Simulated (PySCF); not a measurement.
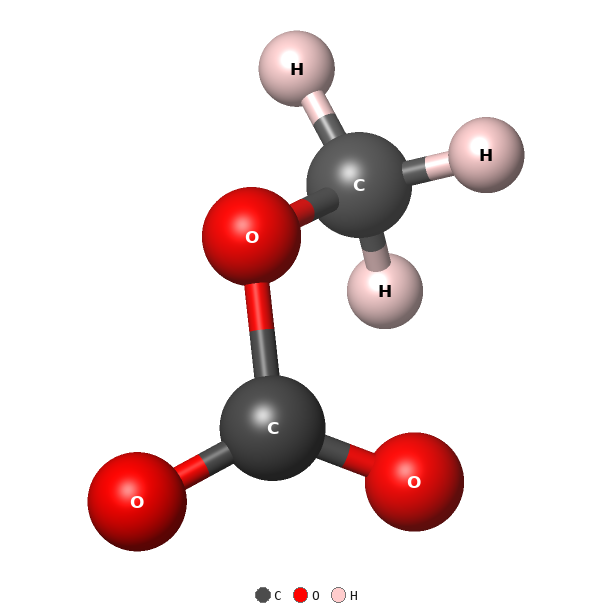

State: charge −1, singlet. Geometry: a frame of a GFN2-xTB molecular-dynamics simulation, not a minimum. Method: PBE0/def2-SVPD, gas phase (PySCF 2.14.0).

Estimate the HOMO energy (Kohn–Sham orbital).

−1.67 eV.

Estimate the mean static polarisability.

46.0 bohr³.

Timing: the TDDFT PBE0/def2-SVPD run behind this (8 atoms in its input) took 9.2 s of wall time on one thread of AMD EPYC 7R43, with a peak memory of 0.56 GiB. The host was shared with other jobs, which can slow a run.
